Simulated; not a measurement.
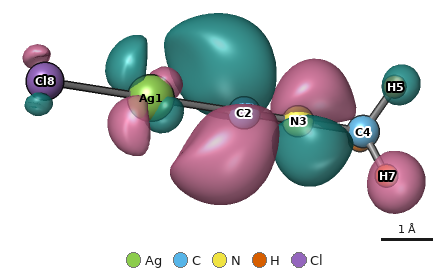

*C2H3AgClN. The LUMO at ±0.1 Å⁻³ᐟ² (teal and pink are the two phases), seen at a tilt.*

Geometry: PBE0-D4/def2-SVP; core potentials replace the inner electrons of Ag.

Computed with RKS PBE0-D4/def2-TZVP.

```xyz
8

Ag   -0.0077    0.0133   -2.7970
C    -0.0034    0.0039   -0.7798
N     0.0035   -0.0030    0.3828
C     0.0042   -0.0083    1.7903
H     0.2883    0.9853    2.1649
H     0.7241   -0.7529    2.1584
H    -0.9993   -0.2614    2.1608
Cl   -0.0099    0.0231   -5.0804
```

Question: What is the character of this orbital?

Answer: Its weight (Hirshfeld) is mainly on C2 (about 40 %), Ag1 (about 25 %) and N3 (about 20 %). Its energy is −1.27 eV.

Cost: the PBE0-D4/def2-TZVP single point behind this (8 atoms in its input) needed 2.4 s (wall time) on 4 threads of Arm Neoverse V2. The host was shared, so the time is rough. The program was a development build.
